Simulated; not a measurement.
**Single-point calculation, with input and output: GeF**

GeF, multiplicity 2, SMILES [F][Ge], computed with UKS B3LYP-D4/def2-TZVPP.

The geometry comes from this level: PBE0-D4/def2-TZVPP.

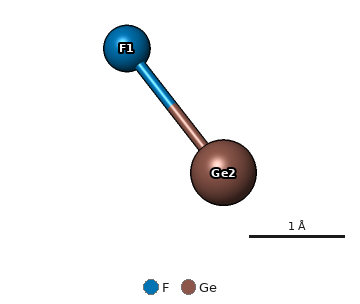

The structure as given in the input (ball-and-stick view, seen at an oblique angle; atoms are numbered from 1 in the order of the input). Sticks mark near contacts. Bond lengths as drawn: F–Ge 1.76 Å.

Input file
```yaml
crystal:
  periodic: [false, false, false]
  atoms:
    - { symbol: F, position_ang: [0.0, 0.0, 0.03613652] }
    - { symbol: Ge, position_ang: [0.0, 0.0, 1.79183348] }
magnetization:
  spin_polarized: true
  initial_magnetization: 1
basis:
  gaussian: { orbitals: def2-TZVPP }
hamiltonian:
  xc: { name: B3LYP }
  dispersion: d4
```

Machine: 2 threads of Arm Neoverse V1, 112 GiB of memory available, shared host.

Launch command:
```bash
dft run input.yaml --threads 2 --pin off --max-ram 5120MiB --backend cpu --events-out ev --progress --plain --runs-dir out
```

Log
```
Engine: dft, aarch64-unknown-linux-gnu
Functional definition: B3LYP
  parameter a0 = 0.2
  parameter ax = 0.72
  parameter ac = 0.81
  exchange = (1 - a0 - ax)*slater_x + ax*b88_x + a0*exact_x
  correlation = (1 - ac)*vwn_rpa_c + ac*lyp_c
545 factors; their error is unknown
mean field evaluation 1: about -59234.6778 eV, gradient 2.9e1 eV
mean field evaluation 2: about -59213.5002 eV, gradient 8.6e1 eV
mean field evaluation 4: about -59237.0774 eV, gradient 2.7e0 eV
mean field evaluation 8: about -59237.3195 eV, gradient 2.4e-2 eV
mean field evaluation 16: about -59237.2221 eV, gradient 3.3e0 eV
mean field -59237.31950267 eV, -2176.9313392259 hartree, gradient 6.8e-5 eV, S^2 0.752765; 1 other end points of the search recorded, 0 dependent functions left out
reference -59237.31966010 eV, -2176.9313450113 hartree; 21, 20 occupied and 58, 59 virtual orbitals, 545 factors
Total energy: -59237.34880817 eV, -2176.9324161830 hartree
```

Results in brief

```json
{"quantity": "outcome", "value": "converged"}
{"quantity": "total energy", "value": "−59237.3488 eV"}
{"quantity": "mean-field energy", "value": "−59237.3197 eV"}
{"quantity": "⟨S²⟩", "value": "0.753"}
{"quantity": "SCF solution under orbital rotations", "value": "stable"}
{"quantity": "wall time", "value": "1.4 s (CPU time 2.7 s)"}
{"quantity": "peak memory", "value": "0.14 GiB"}
```
